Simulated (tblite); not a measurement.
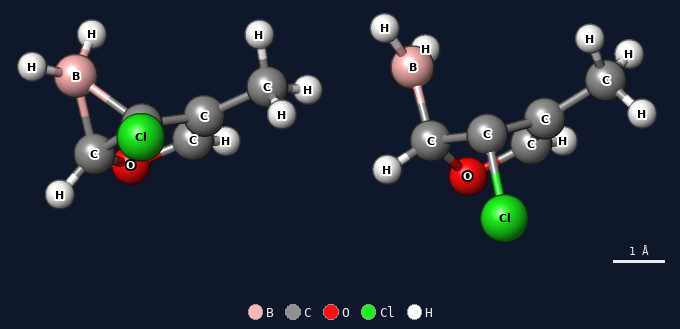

Two geometries of C$_{5}$H$_{7}$BClO (multiplicity 2), drawn at one scale. One is the start of a relaxation, the other its converged end. A ball-and-stick model, seen at a tilt.

These are results of GFN2-xTB geometry optimisation, gas phase (tblite), not measurements. 

**Which geometry has the lower energy?**

The left one is the relaxed one. The Cl atom moves most after the best rigid fit: 1.83 Å. By element the largest moves are Cl 1.83 Å, H 0.97 Å, O 0.56 Å, B 0.50 Å, C 0.47 Å. Some distances before and after: B–C 2.506 → 1.745 Å, C–O 1.405 → 1.341 Å, C–Cl 1.793 → 1.731 Å, C–C 1.541 → 1.480 Å. Among the angles between lasting bonds that change: B–C–C 107.1° → 68.1°, C–C–Cl 106.2° → 125.9°, C–C–Cl 104.3° → 121.3°. Groups turn about C–C by about 25°. After 102 geometry steps the energy has fallen by 57.2 kcal/mol. The run took 0.73 s on 1 thread of Arm Neoverse V1, with other jobs on the host.
